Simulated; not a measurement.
# Electron bands of PtSeS

Two layers of PtSeS; a = 3.588 Å in the plane. The bands below were computed with PBEsol (a plane-wave cutoff of 420 eV and 6 × 6 × 1 k-points). Dots are the computed points. Zero is the top of the valence band.

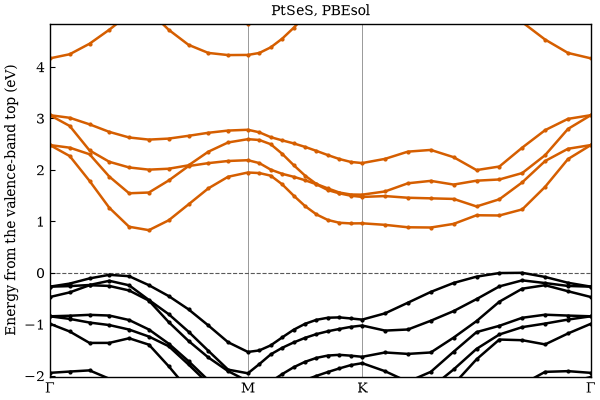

**Where on the path does the valence band peak?** Between Γ and K (about 30 % of the way from Γ).

**Where does the lowest empty state lie?** Between M and Γ (about 50 % of the way from M).

**Is the gap on this path direct, and how large is it?** Indirect, 0.83 eV; the smallest vertical gap is 0.96 eV.

Spin–orbit coupling is left out.

Measured cost: 8 s on 8 threads of Arm Neoverse V1, shared host (SCF and bands, PBEsol, PtSeS, 6 atoms, k-mesh 6×6×1, cutoff 420 eV).
